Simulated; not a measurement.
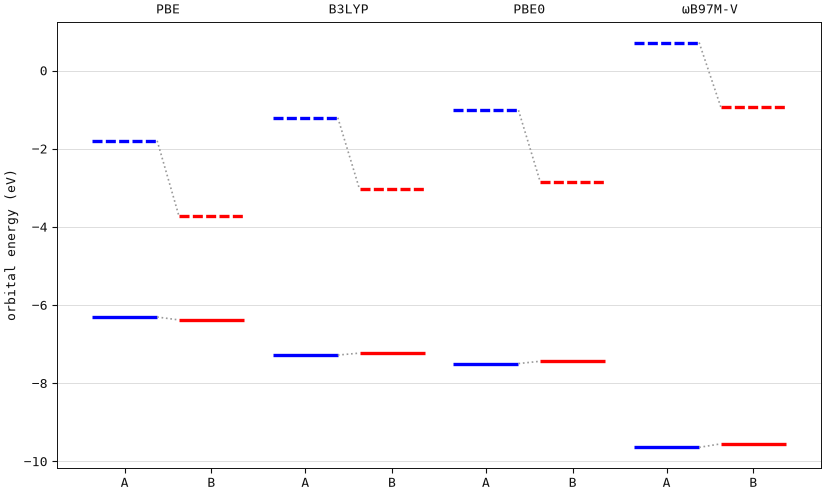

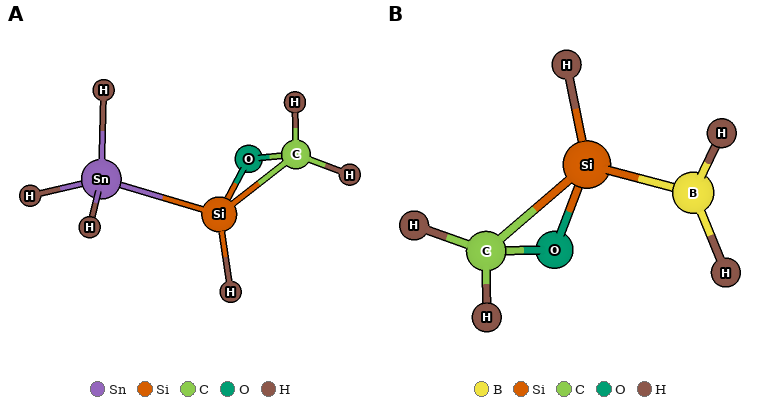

One change: A, CH₆OSiSn (SMILES [SnH3][Si@@H]1CO1), becomes B, CH₅BOSi (SMILES B[Si@@H]1CO1). SnH₃ on Si is replaced by BH₂. HOMO (solid) and LUMO (dashed) computed in def2-TZVPP at PBE0-D4/def2-TZVP geometries, both minima by their frequencies, gas phase. Empty levels above zero depend strongly on the basis.

### What does the change do to HOMO and LUMO?

PBE: the HOMO falls by 0.07 eV, the LUMO falls by 1.92 eV, and the separation goes from 4.51 to 2.67 eV. B3LYP: the HOMO rises by 0.05 eV, the LUMO falls by 1.83 eV, and the separation goes from 6.07 to 4.20 eV. PBE0: the HOMO rises by 0.06 eV, the LUMO falls by 1.83 eV, and the separation goes from 6.48 to 4.60 eV. ωB97M-V: the HOMO rises by 0.09 eV, the LUMO falls by 1.65 eV, and the separation goes from 10.36 to 8.62 eV.

### Do the functionals agree on the effect?

They agree on the larger shifts, and differ in sign only where the shift is under 0.1 eV; the HOMO shift lies between −0.07 and 0.09 eV and the LUMO shift between −1.92 and −1.65 eV, while the separations themselves differ by up to 6.0 eV between functionals.

Note: core potentials past krypton; spin-orbit coupling is left out, and with Sn it can shift these values.
